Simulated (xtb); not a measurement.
Molecular dynamics, with input and output: CH11Ge3N (part 1 of 2)

The run: molecular dynamics of CH11Ge3N, SMILES [GeH3][NH][CH]([GeH3])[GeH3]. Method and program: GFN2-xTB (xtb 6.7.1).

The geometry was optimised with GFN2-xTB.

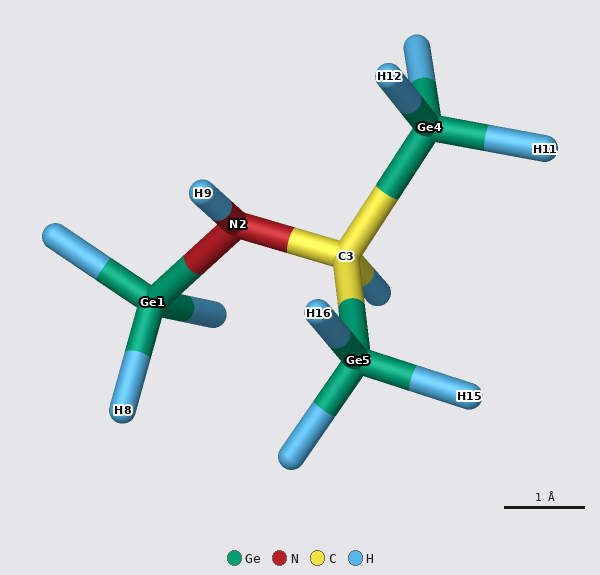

The starting structure (stick view, seen at a tilt; atoms are numbered from 1 in the order of the input). Sticks mark near contacts. Bond lengths as drawn: C–Ge 1.99 Å, C–H 1.09 Å, C–N 1.46 Å, Ge–H 1.49 to 1.51 Å, Ge–N 1.81 Å and H–N 1.01 Å.

### The input (mol.coord)
```
$coord
     -0.338166490002      4.449492441260     -1.682801113979  ge
      0.614841291908      1.903369947246      0.391362280410  n
      0.450813064291     -0.732476743166     -0.383463225209  c
      3.074792274640     -2.667083863252      1.474477706001  ge
     -2.945478315932     -2.257844773703      0.123550294028  ge
      0.433408686683      6.811385535385     -0.348654469993  h
      1.125558674350      4.040347838017     -4.063874928269  h
     -3.113626146501      4.570680577632     -2.331997626833  h
      0.144923096498      2.108121772849      2.234185402623  h
      0.897147477666     -0.816928603676     -2.400046664581  h
      3.245018803946     -5.381599852232      0.686594192860  h
      2.493966052975     -2.628306683175      4.245628786935  h
      5.614697569704     -1.466162911052      1.153413237427  h
     -4.969091536487     -0.753131449708     -1.182496122485  h
     -3.120769311252     -4.928538013853     -0.795329034071  h
     -3.608016295225     -2.251363013095      2.879432387876  h
$end
```

### File xtb.inp
```
$md
   temp=500
   time=0.2
   step=0.1
   dump=20
   hmass=1
   shake=0
   nvt=false
$end
```

Hardware: 1 thread of Intel Xeon @ 2.70GHz, 189 GiB of memory available, shared host.

Launched with:
```bash
xtb mol.coord --input xtb.inp -u 0 --md --gfn 2 | tee out.txt
```

### The program's output
```
* xtb version 6.7.1
   ID    Z sym.   atoms
    1   32 ge     1, 4, 5
    2    7 n      2
    3    6 c      3
    4    1 h      6-16

           -------------------------------------------------
          |                Calculation Setup                |
           -------------------------------------------------

          program call               : xtb mol.coord --input xtb.inp -u 0 --md --gfn 2
          coordinate file            : mol.coord
          omp threads                :                     1

           -------------------------------------------------
          |                 G F N 2 - x T B                 |
           -------------------------------------------------

      * Hamiltonian:
        H0-scaling (s, p, d)           1.850000    2.230000    2.230000
        zeta-weighting                 0.500000
      * Dispersion:
        s8                             2.700000
        a1                             0.520000
        a2                             5.000000
        s9                             5.000000
      * Repulsion:
        kExp                           1.500000    1.000000
        rExp                           1.000000
      * Coulomb:
        alpha                          2.000000
        third order                    shell-resolved
        anisotropic                    true
        a3                             3.000000
        a5                             4.000000
        cn-shift                       1.200000
        cn-exp                         4.000000
        max-rad                        5.000000

          ...................................................
          :                      SETUP                      :
          :.................................................:
          :  # basis functions                  49          :
          :  # atomic orbitals                  46          :
          :  # shells                           24          :
          :  # electrons                        32          :
          :  max. iterations                   250          :
          :  Hamiltonian                  GFN2-xTB          :
          :  restarted?                      false          :
          :  GBSA solvation                  false          :
          :  PC potential                    false          :
          :  electronic temp.          300.0000000     K    :
          :  accuracy                    1.0000000          :
          :  -> integral cutoff          0.2500000E+02      :
          :  -> integral neglect         0.1000000E-07      :
          :  -> SCF convergence          0.1000000E-05 Eh   :
          :  -> wf. convergence          0.1000000E-03 e    :
          :  Broyden damping             0.4000000          :
          :  net charge                          0          :
          :  unpaired electrons                  0          :
          ...................................................

 iter      E             dE          RMSdq      gap      omega  full diag
   1    -16.3806915 -0.163807E+02  0.563E+00    4.38       0.0  T
   2    -16.4255627 -0.448712E-01  0.754E+00    6.12       1.0  T
   3    -16.4997598 -0.741971E-01  0.575E+00    5.94       1.0  T
   4    -16.5148645 -0.151048E-01  0.199E+00    5.75       1.0  T
   5    -16.5329166 -0.180521E-01  0.263E-01    5.52       1.0  T
   6    -16.5332098 -0.293264E-03  0.248E-01    5.55       1.0  T
   7    -16.5333110 -0.101170E-03  0.798E-02    5.58       1.0  T
   8    -16.5333449 -0.339016E-04  0.407E-02    5.56       1.0  T
   9    -16.5333505 -0.554253E-05  0.132E-02    5.56       1.9  T
  10    -16.5333506 -0.179996E-06  0.600E-03    5.56       4.2  T
  11    -16.5333507 -0.728761E-07  0.279E-03    5.56       8.9  T
  12    -16.5333507 -0.207077E-07  0.510E-04    5.56      49.0  T
  13    -16.5333507 -0.472458E-09  0.176E-04    5.56     141.9  T

   *** convergence criteria satisfied after 13 iterations ***

         #    Occupation            Energy/Eh            Energy/eV
      -------------------------------------------------------------
         1        2.0000           -0.6448183             -17.5464
       ...           ...                  ...                  ...
        10        2.0000           -0.4464498             -12.1485
        11        2.0000           -0.4428569             -12.0507
        12        2.0000           -0.4418203             -12.0225
        13        2.0000           -0.4408724             -11.9967
        14        2.0000           -0.4346175             -11.8265
        15        2.0000           -0.4213320             -11.4650
        16        2.0000           -0.3628650              -9.8741 (HOMO)
        17                         -0.1586212              -4.3163 (LUMO)
        18                         -0.1506448              -4.0993
        19                         -0.1323734              -3.6021
        20                         -0.1197075              -3.2574
        21                         -0.1164461              -3.1687
       ...                                ...                  ...
        46                          1.3883789              37.7797
      -------------------------------------------------------------
                  HL-Gap            0.2042437 Eh            5.5578 eV
             Fermi-level           -0.2607431 Eh           -7.0952 eV

 SCC (total)                   0 d,  0 h,  0 min,  0.012 sec
 SCC setup                      ...        0 min,  0.000 sec (  2.044%)
 Dispersion                     ...        0 min,  0.000 sec (  0.631%)
 classical contributions        ...        0 min,  0.000 sec (  0.190%)
 integral evaluation            ...        0 min,  0.002 sec ( 15.627%)
 iterations                     ...        0 min,  0.006 sec ( 49.759%)
 molecular gradient             ...        0 min,  0.004 sec ( 30.642%)
 printout                       ...        0 min,  0.000 sec (  1.036%)

         :::::::::::::::::::::::::::::::::::::::::::::::::::::
         ::                     SUMMARY                     ::
         :::::::::::::::::::::::::::::::::::::::::::::::::::::
         :: total energy             -16.410386885120 Eh    ::
         :: gradient norm              0.000026841792 Eh/a0 ::
         :: HOMO-LUMO gap              5.557754912629 eV    ::
         ::.................................................::
         :: SCC energy               -16.533313115765 Eh    ::
         :: -> isotropic ES            0.003703580021 Eh    ::
         :: -> anisotropic ES          0.001832591283 Eh    ::
         :: -> anisotropic XC          0.007093110487 Eh    ::
         :: -> dispersion             -0.012237743609 Eh    ::
         :: repulsion energy           0.122926230645 Eh    ::
         :: add. restraining           0.000000000000 Eh    ::
         :: total charge               0.000000000000 e     ::
         :::::::::::::::::::::::::::::::::::::::::::::::::::::

           -------------------------------------------------
          |                Property Printout                |
           -------------------------------------------------

    * Orbital Energies and Occupations

         #    Occupation            Energy/Eh            Energy/eV
      -------------------------------------------------------------
         1        2.0000           -0.6448183             -17.5464
       ...           ...                  ...                  ...
         4        2.0000           -0.6029985             -16.4084
         5        2.0000           -0.5664935             -15.4151
         6        2.0000           -0.4988186             -13.5735
         7        2.0000           -0.4941824             -13.4474
         8        2.0000           -0.4667327             -12.7004
         9        2.0000           -0.4527169             -12.3191
        10        2.0000           -0.4464498             -12.1485
        11        2.0000           -0.4428569             -12.0507
        12        2.0000           -0.4418203             -12.0225
        13        2.0000           -0.4408724             -11.9967
        14        2.0000           -0.4346175             -11.8265
        15        2.0000           -0.4213320             -11.4650
        16        2.0000           -0.3628650              -9.8741 (HOMO)
        17                         -0.1586212              -4.3163 (LUMO)
        18                         -0.1506448              -4.0993
        19                         -0.1323734              -3.6021
        20                         -0.1197075              -3.2574
        21                         -0.1164461              -3.1687
        22                         -0.1004894              -2.7345
        23                         -0.0926105              -2.5201
        24                         -0.0870490              -2.3687
        25                         -0.0572574              -1.5581
        26                         -0.0219170              -0.5964
        27                         -0.0061953              -0.1686
       ...                                ...                  ...
        46                          1.3883789              37.7797
      -------------------------------------------------------------
                  HL-Gap            0.2042437 Eh            5.5578 eV
             Fermi-level           -0.2607431 Eh           -7.0952 eV

     #   Z          covCN         q      C6AA      α(0)
     1  32 ge       3.685     0.151   168.835    23.333
     2   7 n        2.642    -0.292    27.526     7.792
     3   6 c        3.635    -0.027    21.459     6.666
     4  32 ge       3.819     0.100   169.653    23.376
     5  32 ge       3.798     0.103   169.619    23.375
     6   1 h        0.939    -0.022     3.459     2.908
     7   1 h        0.939    -0.023     3.483     2.918
     8   1 h        0.936    -0.024     3.510     2.929
     9   1 h        0.861     0.149     1.408     1.859
    10   1 h        0.924     0.021     2.716     2.577
    11   1 h        0.938    -0.018     3.385     2.876
    12   1 h        0.938    -0.028     3.592     2.963
    13   1 h        0.939    -0.013     3.287     2.835
    14   1 h        0.937    -0.026     3.548     2.945
    15   1 h        0.938    -0.021     3.450     2.904
    16   1 h        0.938    -0.031     3.648     2.986

 Mol. C6AA /au·bohr⁶  :       4665.451301
 Mol. C8AA /au·bohr⁸  :     241176.312955
 Mol. α(0) /au        :        115.241987

Wiberg/Mayer (AO) data.
largest (>0.10) Wiberg bond orders for each atom

 ---------------------------------------------------------------------------
     #   Z sym  total        # sym  WBO       # sym  WBO       # sym  WBO
```

Run time: the xtb run behind this (16 atoms in its input) needed 21 s on one thread of Intel Xeon at 2.7 GHz. The machine was shared, so the time is rough.
